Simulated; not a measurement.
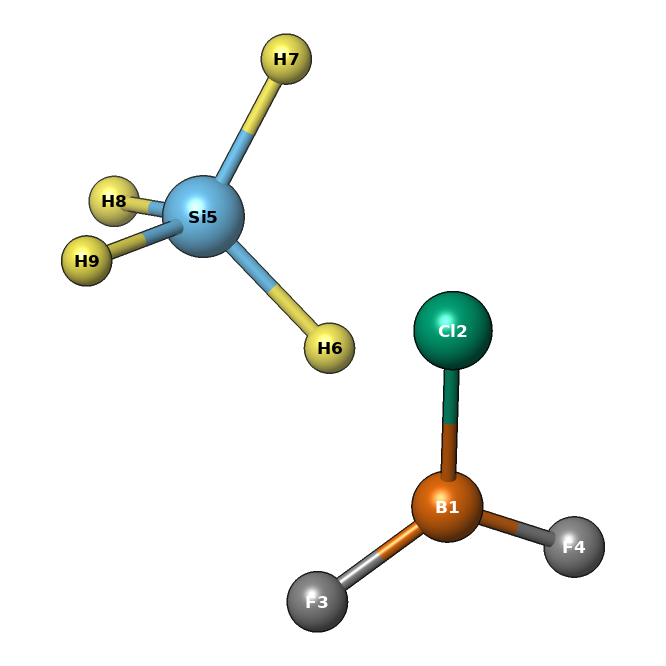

Atoms carry their numbers in the input. Computed geometry: PBE0-D4/def2-TZVP optimisation.

Question: How are the neighbours of atom 5 arranged?

Answer: Si5 has 4 neighbours (H6 at 1.49, H7 at 1.48, H8 at 1.48, H9 at 1.48 Å); the arrangement is tetrahedral.

Question: What is the geometry at B1?

Answer: B1 has 3 neighbours (Cl2 at 1.74, F3 at 1.31, F4 at 1.31 Å); the arrangement is trigonal planar.

Time and hardware: the PBE0-D4/def2-TZVP run behind this (9 atoms in its input) took 4.2 min (wall time) on 4 threads of Intel Xeon at 2.5 GHz. The host was shared, so the time is rough. The program was a development build.
